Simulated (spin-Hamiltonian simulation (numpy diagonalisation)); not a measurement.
# Mn²⁺: resonance fields against angle

Each point is a computed resonance of Mn²⁺ at 9.4 GHz for one direction of the field in the zx plane; larger points absorb more strongly. Spin S = 5/2; g = 2.0112; D = 73.9 MHz; E = 7.39 MHz; a cubic term a = 14.8 MHz. Nuclei are left out.

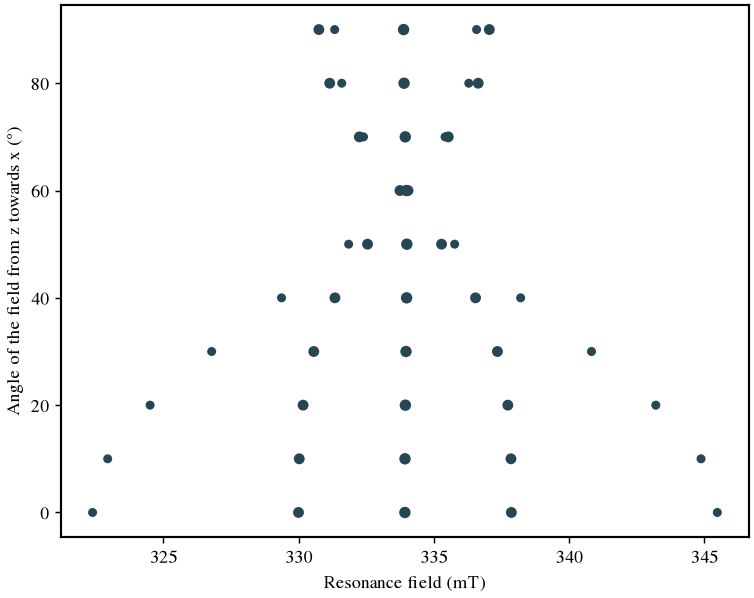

A spin of 5/2 has five allowed transitions in a strong field. With the field along z the lines run from 322.4 to 345.5 mT.
